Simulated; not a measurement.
Molecular dynamics, with input and output: HfNH$_{3}$ClF$_{3}$ (part 1 of 5)

- system: HfNH$_{3}$ClF$_{3}$
- method: RKS r2SCAN-D4/def2-SVP

It belongs to a series of runs on one base structure; here: dynamics from the highest image of the converged band. Figures and captions count atoms from 1; the log counts them from 0 in places.

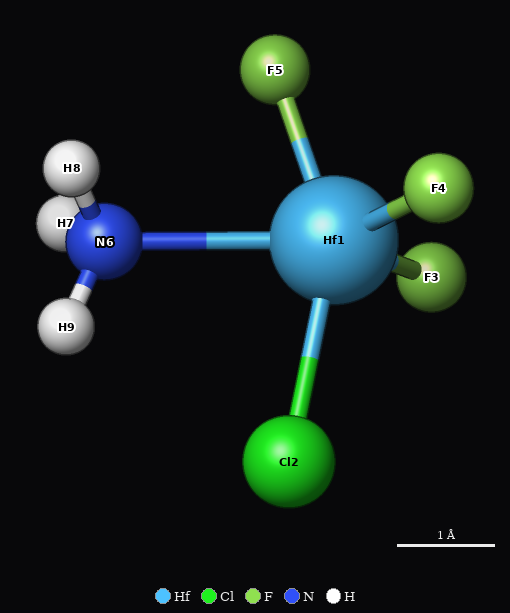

*The structure as given in the input (ball-and-stick view, seen at a tilt; atoms are numbered from 1 in the order of the input). Sticks mark near contacts.*

Bond lengths as drawn: Cl–Hf 2.43 Å, F–Hf 1.91 to 1.94 Å, Hf–N 2.38 Å and H–N 1.02 Å.

Input
```yaml
crystal:
  periodic: [false, false, false]
  atoms:
    - { symbol: Hf, position_ang: [-0.177935, 0.272676, 0.126594] }
    - { symbol: Cl, position_ang: [0.31982, 0.630606, 2.482829] }
    - { symbol: F, position_ang: [1.245326, -0.934208, -0.269722] }
    - { symbol: F, position_ang: [0.134664, 2.039224, -0.52156] }
    - { symbol: F, position_ang: [-1.380613, -0.317374, -1.280653] }
    - { symbol: "N", position_ang: [-2.225443, -0.341052, 1.170809] }
    - { symbol: H, position_ang: [-2.435779, -1.328532, 0.998516] }
    - { symbol: H, position_ang: [-3.012709, 0.170917, 0.762262] }
    - { symbol: H, position_ang: [-2.23923, -0.192257, 2.182824] }
basis:
  gaussian: { orbitals: def2-SVP }
hamiltonian:
  xc: r2scan
  dispersion: d4
md:
  timestep: 0.5
  n_steps: 200
  ensemble: nve
  temperature: 100.0
  initial_velocities: maxwell_boltzmann
  seed: 10772
```

Hardware: 4 threads of Arm Neoverse V2, 24 GiB of memory available, shared host.

Command:
```bash
dft run input.yaml --threads 4 --pin off --max-ram 5120MiB --backend cpu --events-out ev --progress --plain --runs-dir out
```

What the program printed
```
Engine: dft, aarch64-unknown-linux-gnu
Functional definition: r2SCAN
  parameter k0 = 0.174
  parameter k1 = 0.065
  parameter a1 = 4.9479
  exchange = r2scan_x(k0 = k0, k1 = k1, a1 = a1)
  correlation = r2scan_c
1299 factors; their error is unknown
mean field evaluation 1: about -23503.4698 eV, gradient 7.6e1 eV
mean field evaluation 2: about -23454.9441 eV, gradient 1.9e2 eV
mean field evaluation 4: about -23513.2026 eV, gradient 1.0e1 eV
mean field evaluation 8: about -23513.4028 eV, gradient 2.9e-1 eV
mean field evaluation 16: about -23513.2992 eV, gradient 8.4e-4 eV
mean field -23513.29915389 eV, -864.0978060190 hartree, gradient 3.7e-5 eV, S^2 0.000000; 0 other end points of the search recorded, 0 dependent functions left out
the calculation of the forces begins
reference -23513.29918239 eV, -864.0978070663 hartree; 33, 33 occupied and 88, 88 virtual orbitals, 1299 factors
md step     0: t =     0.00 fs  T =   100.0 K  F+E_penalty+E_count = -23513.34589158 eV  E_kin = 0.090482 eV  conserved = -23513.25540958 eV  (29 SCF iters)
these checks for a lower state are left out or cut short: starts, cluster_reference, orbital_swaps, neighbouring_geometries, increment
1299 factors; their error is unknown
mean field -23513.29506056 eV, -864.0976555919 hartree, gradient 8.4e-6 eV, S^2 0.000000; 0 other end points of the search recorded, 0 dependent functions left out
the calculation of the forces begins
reference -23513.29508907 eV, -864.0976566396 hartree; 33, 33 occupied and 88, 88 virtual orbitals, 1299 factors
md step     1: t =     0.50 fs  T =    95.6 K  F+E_penalty+E_count = -23513.34180854 eV  E_kin = 0.086495 eV  conserved = -23513.25531379 eV  (32 SCF iters)
[... from here on the SCF iterations and repeated set-up lines of each step are left out, up to the last step ...]
md step     2: t =     1.00 fs  T =    84.3 K  F+E_penalty+E_count = -23513.33135466 eV  E_kin = 0.076296 eV  conserved = -23513.25505833 eV  (32 SCF iters)
md step     3: t =     1.50 fs  T =    70.5 K  F+E_penalty+E_count = -23513.31850030 eV  E_kin = 0.063746 eV  conserved = -23513.25475410 eV  (32 SCF iters)
md step     4: t =     2.00 fs  T =    59.0 K  F+E_penalty+E_count = -23513.30795056 eV  E_kin = 0.053408 eV  conserved = -23513.25454283 eV  (32 SCF iters)
md step     5: t =     2.50 fs  T =    53.6 K  F+E_penalty+E_count = -23513.30297439 eV  E_kin = 0.048454 eV  conserved = -23513.25452032 eV  (32 SCF iters)
md step     6: t =     3.00 fs  T =    54.4 K  F+E_penalty+E_count = -23513.30394330 eV  E_kin = 0.049263 eV  conserved = -23513.25468045 eV  (32 SCF iters)
md step     7: t =     3.50 fs  T =    59.1 K  F+E_penalty+E_count = -23513.30840642 eV  E_kin = 0.053481 eV  conserved = -23513.25492547 eV  (32 SCF iters)
md step     8: t =     4.00 fs  T =    63.5 K  F+E_penalty+E_count = -23513.31256073 eV  E_kin = 0.057430 eV  conserved = -23513.25513082 eV  (32 SCF iters)
md step     9: t =     4.50 fs  T =    64.1 K  F+E_penalty+E_count = -23513.31316865 eV  E_kin = 0.057959 eV  conserved = -23513.25520930 eV  (32 SCF iters)
md step    10: t =     5.00 fs  T =    59.5 K  F+E_penalty+E_count = -23513.30894454 eV  E_kin = 0.053807 eV  conserved = -23513.25513756 eV  (32 SCF iters)
md step    11: t =     5.50 fs  T =    50.9 K  F+E_penalty+E_count = -23513.30096196 eV  E_kin = 0.046012 eV  conserved = -23513.25494959 eV  (32 SCF iters)
md step    12: t =     6.00 fs  T =    41.4 K  F+E_penalty+E_count = -23513.29213728 eV  E_kin = 0.037418 eV  conserved = -23513.25471918 eV  (32 SCF iters)
md step    13: t =     6.50 fs  T =    34.8 K  F+E_penalty+E_count = -23513.28606423 eV  E_kin = 0.031527 eV  conserved = -23513.25453735 eV  (32 SCF iters)
md step    14: t =     7.00 fs  T =    34.4 K  F+E_penalty+E_count = -23513.28557252 eV  E_kin = 0.031089 eV  conserved = -23513.25448323 eV  (32 SCF iters)
md step    15: t =     7.50 fs  T =    40.8 K  F+E_penalty+E_count = -23513.29149187 eV  E_kin = 0.036901 eV  conserved = -23513.25459045 eV  (32 SCF iters)
md step    16: t =     8.00 fs  T =    52.3 K  F+E_penalty+E_count = -23513.30213955 eV  E_kin = 0.047312 eV  conserved = -23513.25482720 eV  (32 SCF iters)
md step    17: t =     8.50 fs  T =    64.9 K  F+E_penalty+E_count = -23513.31382880 eV  E_kin = 0.058724 eV  conserved = -23513.25510504 eV  (33 SCF iters)
md step    18: t =     9.00 fs  T =    74.0 K  F+E_penalty+E_count = -23513.32225461 eV  E_kin = 0.066941 eV  conserved = -23513.25531374 eV  (51 SCF iters)
md step    19: t =     9.50 fs  T =    76.1 K  F+E_penalty+E_count = -23513.32421475 eV  E_kin = 0.068850 eV  conserved = -23513.25536519 eV  (32 SCF iters)
md step    20: t =    10.00 fs  T =    70.4 K  F+E_penalty+E_count = -23513.31897317 eV  E_kin = 0.063742 eV  conserved = -23513.25523138 eV  (32 SCF iters)
md step    21: t =    10.50 fs  T =    59.4 K  F+E_penalty+E_count = -23513.30866869 eV  E_kin = 0.053704 eV  conserved = -23513.25496496 eV  (32 SCF iters)
md step    22: t =    11.00 fs  T =    47.3 K  F+E_penalty+E_count = -23513.29746656 eV  E_kin = 0.042779 eV  conserved = -23513.25468723 eV  (32 SCF iters)
md step    23: t =    11.50 fs  T =    38.8 K  F+E_penalty+E_count = -23513.28967531 eV  E_kin = 0.035143 eV  conserved = -23513.25453273 eV  (32 SCF iters)
md step    24: t =    12.00 fs  T =    36.6 K  F+E_penalty+E_count = -23513.28769023 eV  E_kin = 0.033117 eV  conserved = -23513.25457315 eV  (32 SCF iters)
md step    25: t =    12.50 fs  T =    39.9 K  F+E_penalty+E_count = -23513.29089976 eV  E_kin = 0.036124 eV  conserved = -23513.25477534 eV  (32 SCF iters)
md step    26: t =    13.00 fs  T =    45.5 K  F+E_penalty+E_count = -23513.29617853 eV  E_kin = 0.041151 eV  conserved = -23513.25502709 eV  (32 SCF iters)
md step    27: t =    13.50 fs  T =    49.1 K  F+E_penalty+E_count = -23513.29959414 eV  E_kin = 0.044388 eV  conserved = -23513.25520606 eV  (32 SCF iters)
md step    28: t =    14.00 fs  T =    47.6 K  F+E_penalty+E_count = -23513.29830643 eV  E_kin = 0.043069 eV  conserved = -23513.25523741 eV  (32 SCF iters)
md step    29: t =    14.50 fs  T =    40.5 K  F+E_penalty+E_count = -23513.29176891 eV  E_kin = 0.036656 eV  conserved = -23513.25511279 eV  (32 SCF iters)
md step    30: t =    15.00 fs  T =    29.9 K  F+E_penalty+E_count = -23513.28189279 eV  E_kin = 0.027011 eV  conserved = -23513.25488191 eV  (32 SCF iters)
md step    31: t =    15.50 fs  T =    19.5 K  F+E_penalty+E_count = -23513.27227317 eV  E_kin = 0.017640 eV  conserved = -23513.25463337 eV  (34 SCF iters)
md step    32: t =    16.00 fs  T =    13.6 K  F+E_penalty+E_count = -23513.26678691 eV  E_kin = 0.012320 eV  conserved = -23513.25446688 eV  (33 SCF iters)
md step    33: t =    16.50 fs  T =    15.0 K  F+E_penalty+E_count = -23513.26802398 eV  E_kin = 0.013568 eV  conserved = -23513.25445588 eV  (33 SCF iters)
md step    34: t =    17.00 fs  T =    23.8 K  F+E_penalty+E_count = -23513.27614670 eV  E_kin = 0.021534 eV  conserved = -23513.25461282 eV  (33 SCF iters)
md step    35: t =    17.50 fs  T =    37.4 K  F+E_penalty+E_count = -23513.28870468 eV  E_kin = 0.033825 eV  conserved = -23513.25487926 eV  (32 SCF iters)
md step    36: t =    18.00 fs  T =    51.3 K  F+E_penalty+E_count = -23513.30155027 eV  E_kin = 0.046401 eV  conserved = -23513.25514925 eV  (32 SCF iters)
md step    37: t =    18.50 fs  T =    61.0 K  F+E_penalty+E_count = -23513.31049241 eV  E_kin = 0.055179 eV  conserved = -23513.25531324 eV  (32 SCF iters)
md step    38: t =    19.00 fs  T =    63.8 K  F+E_penalty+E_count = -23513.31300655 eV  E_kin = 0.057705 eV  conserved = -23513.25530173 eV  (32 SCF iters)
md step    39: t =    19.50 fs  T =    59.9 K  F+E_penalty+E_count = -23513.30930505 eV  E_kin = 0.054188 eV  conserved = -23513.25511754 eV  (32 SCF iters)
md step    40: t =    20.00 fs  T =    52.4 K  F+E_penalty+E_count = -23513.30226808 eV  E_kin = 0.047424 eV  conserved = -23513.25484442 eV  (32 SCF iters)
md step    41: t =    20.50 fs  T =    45.9 K  F+E_penalty+E_count = -23513.29612353 eV  E_kin = 0.041506 eV  conserved = -23513.25461784 eV  (32 SCF iters)
md step    42: t =    21.00 fs  T =    44.0 K  F+E_penalty+E_count = -23513.29436293 eV  E_kin = 0.039808 eV  conserved = -23513.25455525 eV  (32 SCF iters)
md step    43: t =    21.50 fs  T =    47.8 K  F+E_penalty+E_count = -23513.29795674 eV  E_kin = 0.043271 eV  conserved = -23513.25468526 eV  (32 SCF iters)
md step    44: t =    22.00 fs  T =    55.2 K  F+E_penalty+E_count = -23513.30491556 eV  E_kin = 0.049984 eV  conserved = -23513.25493185 eV  (32 SCF iters)
md step    45: t =    22.50 fs  T =    62.2 K  F+E_penalty+E_count = -23513.31143077 eV  E_kin = 0.056264 eV  conserved = -23513.25516649 eV  (32 SCF iters)
md step    46: t =    23.00 fs  T =    64.7 K  F+E_penalty+E_count = -23513.31383639 eV  E_kin = 0.058555 eV  conserved = -23513.25528152 eV  (32 SCF iters)
md step    47: t =    23.50 fs  T =    60.9 K  F+E_penalty+E_count = -23513.31029485 eV  E_kin = 0.055062 eV  conserved = -23513.25523318 eV  (32 SCF iters)
md step    48: t =    24.00 fs  T =    51.4 K  F+E_penalty+E_count = -23513.30151742 eV  E_kin = 0.046473 eV  conserved = -23513.25504484 eV  (32 SCF iters)
md step    49: t =    24.50 fs  T =    39.4 K  F+E_penalty+E_count = -23513.29042538 eV  E_kin = 0.035637 eV  conserved = -23513.25478869 eV  (32 SCF iters)
md step    50: t =    25.00 fs  T =    29.2 K  F+E_penalty+E_count = -23513.28101658 eV  E_kin = 0.026456 eV  conserved = -23513.25456101 eV  (50 SCF iters)
md step    51: t =    25.50 fs  T =    24.8 K  F+E_penalty+E_count = -23513.27684634 eV  E_kin = 0.022396 eV  conserved = -23513.25445040 eV  (32 SCF iters)
md step    52: t =    26.00 fs  T =    27.8 K  F+E_penalty+E_count = -23513.27963702 eV  E_kin = 0.025133 eV  conserved = -23513.25450353 eV  (32 SCF iters)
md step    53: t =    26.50 fs  T =    37.4 K  F+E_penalty+E_count = -23513.28855520 eV  E_kin = 0.033852 eV  conserved = -23513.25470270 eV  (32 SCF iters)
md step    54: t =    27.00 fs  T =    50.3 K  F+E_penalty+E_count = -23513.30049527 eV  E_kin = 0.045525 eV  conserved = -23513.25497064 eV  (32 SCF iters)
md step    55: t =    27.50 fs  T =    62.0 K  F+E_penalty+E_count = -23513.31129065 eV  E_kin = 0.056089 eV  conserved = -23513.25520119 eV  (32 SCF iters)
md step    56: t =    28.00 fs  T =    68.6 K  F+E_penalty+E_count = -23513.31737523 eV  E_kin = 0.062075 eV  conserved = -23513.25530052 eV  (32 SCF iters)
md step    57: t =    28.50 fs  T =    68.5 K  F+E_penalty+E_count = -23513.31724575 eV  E_kin = 0.062021 eV  conserved = -23513.25522461 eV  (32 SCF iters)
md step    58: t =    29.00 fs  T =    63.1 K  F+E_penalty+E_count = -23513.31212805 eV  E_kin = 0.057124 eV  conserved = -23513.25500373 eV  (32 SCF iters)
md step    59: t =    29.50 fs  T =    56.1 K  F+E_penalty+E_count = -23513.30547100 eV  E_kin = 0.050729 eV  conserved = -23513.25474209 eV  (32 SCF iters)
md step    60: t =    30.00 fs  T =    51.7 K  F+E_penalty+E_count = -23513.30131997 eV  E_kin = 0.046746 eV  conserved = -23513.25457425 eV  (32 SCF iters)
md step    61: t =    30.50 fs  T =    52.7 K  F+E_penalty+E_count = -23513.30225777 eV  E_kin = 0.047667 eV  conserved = -23513.25459066 eV  (32 SCF iters)
md step    62: t =    31.00 fs  T =    58.9 K  F+E_penalty+E_count = -23513.30803320 eV  E_kin = 0.053252 eV  conserved = -23513.25478145 eV  (33 SCF iters)
md step    63: t =    31.50 fs  T =    67.0 K  F+E_penalty+E_count = -23513.31570411 eV  E_kin = 0.060659 eV  conserved = -23513.25504541 eV  (33 SCF iters)
md step    64: t =    32.00 fs  T =    72.8 K  F+E_penalty+E_count = -23513.32116691 eV  E_kin = 0.065912 eV  conserved = -23513.25525475 eV  (33 SCF iters)
md step    65: t =    32.50 fs  T =    72.7 K  F+E_penalty+E_count = -23513.32112412 eV  E_kin = 0.065804 eV  conserved = -23513.25532053 eV  (32 SCF iters)
md step    66: t =    33.00 fs  T =    65.5 K  F+E_penalty+E_count = -23513.31449332 eV  E_kin = 0.059272 eV  conserved = -23513.25522098 eV  (33 SCF iters)
md step    67: t =    33.50 fs  T =    52.8 K  F+E_penalty+E_count = -23513.30278411 eV  E_kin = 0.047788 eV  conserved = -23513.25499645 eV  (33 SCF iters)
md step    68: t =    34.00 fs  T =    38.4 K  F+E_penalty+E_count = -23513.28948435 eV  E_kin = 0.034755 eV  conserved = -23513.25472952 eV  (33 SCF iters)
md step    69: t =    34.50 fs  T =    26.8 K  F+E_penalty+E_count = -23513.27875706 eV  E_kin = 0.024238 eV  conserved = -23513.25451934 eV  (32 SCF iters)
md step    70: t =    35.00 fs  T =    21.5 K  F+E_penalty+E_count = -23513.27387868 eV  E_kin = 0.019431 eV  conserved = -23513.25444735 eV  (32 SCF iters)
md step    71: t =    35.50 fs  T =    23.7 K  F+E_penalty+E_count = -23513.27596820 eV  E_kin = 0.021425 eV  conserved = -23513.25454279 eV  (32 SCF iters)
md step    72: t =    36.00 fs  T =    31.8 K  F+E_penalty+E_count = -23513.28353918 eV  E_kin = 0.028772 eV  conserved = -23513.25476682 eV  (32 SCF iters)
md step    73: t =    36.50 fs  T =    42.1 K  F+E_penalty+E_count = -23513.29311156 eV  E_kin = 0.038084 eV  conserved = -23513.25502722 eV  (32 SCF iters)
md step    74: t =    37.00 fs  T =    50.2 K  F+E_penalty+E_count = -23513.30065548 eV  E_kin = 0.045440 eV  conserved = -23513.25521556 eV  (32 SCF iters)
md step    75: t =    37.50 fs  T =    53.1 K  F+E_penalty+E_count = -23513.30328658 eV  E_kin = 0.048037 eV  conserved = -23513.25524972 eV  (32 SCF iters)
md step    76: t =    38.00 fs  T =    50.2 K  F+E_penalty+E_count = -23513.30053955 eV  E_kin = 0.045431 eV  conserved = -23513.25510868 eV  (32 SCF iters)
md step    77: t =    38.50 fs  T =    44.0 K  F+E_penalty+E_count = -23513.29466125 eV  E_kin = 0.039809 eV  conserved = -23513.25485266 eV  (32 SCF iters)
md step    78: t =    39.00 fs  T =    38.7 K  F+E_penalty+E_count = -23513.28964218 eV  E_kin = 0.035033 eV  conserved = -23513.25460874 eV  (33 SCF iters)
md step    79: t =    39.50 fs  T =    38.4 K  F+E_penalty+E_count = -23513.28924519 eV  E_kin = 0.034734 eV  conserved = -23513.25451115 eV  (33 SCF iters)
md step    80: t =    40.00 fs  T =    44.6 K  F+E_penalty+E_count = -23513.29496481 eV  E_kin = 0.040345 eV  conserved = -23513.25462020 eV  (32 SCF iters)
md step    81: t =    40.50 fs  T =    55.5 K  F+E_penalty+E_count = -23513.30511754 eV  E_kin = 0.050235 eV  conserved = -23513.25488246 eV  (50 SCF iters)
md step    82: t =    41.00 fs  T =    66.8 K  F+E_penalty+E_count = -23513.31564734 eV  E_kin = 0.060480 eV  conserved = -23513.25516684 eV  (32 SCF iters)
md step    83: t =    41.50 fs  T =    73.8 K  F+E_penalty+E_count = -23513.32211934 eV  E_kin = 0.066775 eV  conserved = -23513.25534395 eV  (32 SCF iters)
md step    84: t =    42.00 fs  T =    73.4 K  F+E_penalty+E_count = -23513.32172722 eV  E_kin = 0.066381 eV  conserved = -23513.25534619 eV  (32 SCF iters)
md step    85: t =    42.50 fs  T =    65.4 K  F+E_penalty+E_count = -23513.31438056 eV  E_kin = 0.059198 eV  conserved = -23513.25518224 eV  (32 SCF iters)
md step    86: t =    43.00 fs  T =    52.7 K  F+E_penalty+E_count = -23513.30260412 eV  E_kin = 0.047684 eV  conserved = -23513.25492024 eV  (32 SCF iters)
md step    87: t =    43.50 fs  T =    39.6 K  F+E_penalty+E_count = -23513.29048062 eV  E_kin = 0.035821 eV  conserved = -23513.25465952 eV  (32 SCF iters)
md step    88: t =    44.00 fs  T =    30.5 K  F+E_penalty+E_count = -23513.28208428 eV  E_kin = 0.027587 eV  conserved = -23513.25449762 eV  (32 SCF iters)
md step    89: t =    44.50 fs  T =    28.1 K  F+E_penalty+E_count = -23513.27994553 eV  E_kin = 0.025451 eV  conserved = -23513.25449488 eV  (32 SCF iters)
md step    90: t =    45.00 fs  T =    32.6 K  F+E_penalty+E_count = -23513.28410786 eV  E_kin = 0.029458 eV  conserved = -23513.25464953 eV  (32 SCF iters)
md step    91: t =    45.50 fs  T =    41.2 K  F+E_penalty+E_count = -23513.29216210 eV  E_kin = 0.037265 eV  conserved = -23513.25489688 eV  (32 SCF iters)
md step    92: t =    46.00 fs  T =    49.9 K  F+E_penalty+E_count = -23513.30026397 eV  E_kin = 0.045129 eV  conserved = -23513.25513491 eV  (32 SCF iters)
md step    93: t =    46.50 fs  T =    54.7 K  F+E_penalty+E_count = -23513.30474095 eV  E_kin = 0.049479 eV  conserved = -23513.25526152 eV  (32 SCF iters)
md step    94: t =    47.00 fs  T =    53.6 K  F+E_penalty+E_count = -23513.30368950 eV  E_kin = 0.048476 eV  conserved = -23513.25521355 eV  (32 SCF iters)
md step    95: t =    47.50 fs  T =    47.5 K  F+E_penalty+E_count = -23513.29794120 eV  E_kin = 0.042942 eV  conserved = -23513.25499902 eV  (32 SCF iters)
md step    96: t =    48.00 fs  T =    40.0 K  F+E_penalty+E_count = -23513.29089221 eV  E_kin = 0.036181 eV  conserved = -23513.25471080 eV  (32 SCF iters)
md step    97: t =    48.50 fs  T =    36.0 K  F+E_penalty+E_count = -23513.28702937 eV  E_kin = 0.032533 eV  conserved = -23513.25449588 eV  (32 SCF iters)
md step    98: t =    49.00 fs  T =    38.9 K  F+E_penalty+E_count = -23513.28966692 eV  E_kin = 0.035190 eV  conserved = -23513.25447676 eV  (33 SCF iters)
md step    99: t =    49.50 fs  T =    49.1 K  F+E_penalty+E_count = -23513.29909175 eV  E_kin = 0.044420 eV  conserved = -23513.25467170 eV  (33 SCF iters)
md step   100: t =    50.00 fs  T =    63.3 K  F+E_penalty+E_count = -23513.31228747 eV  E_kin = 0.057305 eV  conserved = -23513.25498232 eV  (32 SCF iters)
md step   101: t =    50.50 fs  T =    76.4 K  F+E_penalty+E_count = -23513.32441976 eV  E_kin = 0.069161 eV  conserved = -23513.25525910 eV  (32 SCF iters)
md step   102: t =    51.00 fs  T =    83.7 K  F+E_penalty+E_count = -23513.33112449 eV  E_kin = 0.075738 eV  conserved = -23513.25538637 eV  (32 SCF iters)
md step   103: t =    51.50 fs  T =    82.9 K  F+E_penalty+E_count = -23513.33032677 eV  E_kin = 0.075000 eV  conserved = -23513.25532668 eV  (32 SCF iters)
md step   104: t =    52.00 fs  T =    74.9 K  F+E_penalty+E_count = -23513.32287355 eV  E_kin = 0.067756 eV  conserved = -23513.25511775 eV  (32 SCF iters)
md step   105: t =    52.50 fs  T =    63.1 K  F+E_penalty+E_count = -23513.31197404 eV  E_kin = 0.057127 eV  conserved = -23513.25484719 eV  (32 SCF iters)
md step   106: t =    53.00 fs  T =    52.2 K  F+E_penalty+E_count = -23513.30183139 eV  E_kin = 0.047212 eV  conserved = -23513.25461986 eV  (32 SCF iters)
md step   107: t =    53.50 fs  T =    45.8 K  F+E_penalty+E_count = -23513.29598821 eV  E_kin = 0.041466 eV  conserved = -23513.25452251 eV  (32 SCF iters)
md step   108: t =    54.00 fs  T =    45.7 K  F+E_penalty+E_count = -23513.29596415 eV  E_kin = 0.041374 eV  conserved = -23513.25459025 eV  (32 SCF iters)
md step   109: t =    54.50 fs  T =    50.7 K  F+E_penalty+E_count = -23513.30070785 eV  E_kin = 0.045917 eV  conserved = -23513.25479122 eV  (33 SCF iters)
md step   110: t =    55.00 fs  T =    57.5 K  F+E_penalty+E_count = -23513.30709728 eV  E_kin = 0.052058 eV  conserved = -23513.25503934 eV  (32 SCF iters)
```

Timing: the r2SCAN-D4/def2-SVP dynamics run behind this (9 atoms in its input) needed 9 min on 4 threads of Arm Neoverse V2. The machine was shared with other jobs. The program was a development build.
